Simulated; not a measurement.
# States layer by layer in four layers of Ga₂Se₂

The density of states of four layers of Ga₂Se₂, projected onto the atoms of each layer (PBE-D3(BJ), 12 × 12 k-points in the plane). Symbols along the top name the layers, the dashed line is the valence edge. The brightest or darkest 1 % of values share one colour.

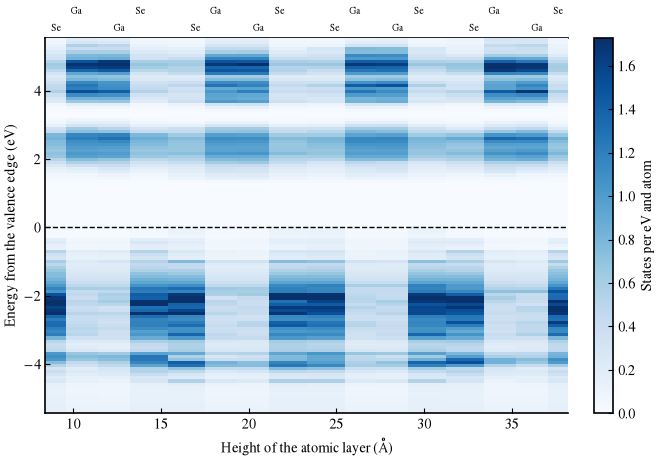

On this mesh of k-points the gap is 1.14 eV, and no layer has states in it. In the top 1 eV of the valence band the Se layers at 9.0, 13.8 and 32.8 Å have the most states per atom (0.23 per eV), in the lowest 1 eV of the conduction band the Ga layers at 18.1, 20.6 and 34.0 Å (0.34). The sheet is a model: the run doesn't tell whether it can be made.

Unless a measurement is named, the values are calculated.

Measured cost: 98 s on 4 threads of Intel Xeon Platinum 8488C (Sapphire Rapids), shared host (SCF, bands and DOS, PBE-D3(BJ), GaSe, 16 atoms, k-mesh 12×12×1, cutoff 420 eV).
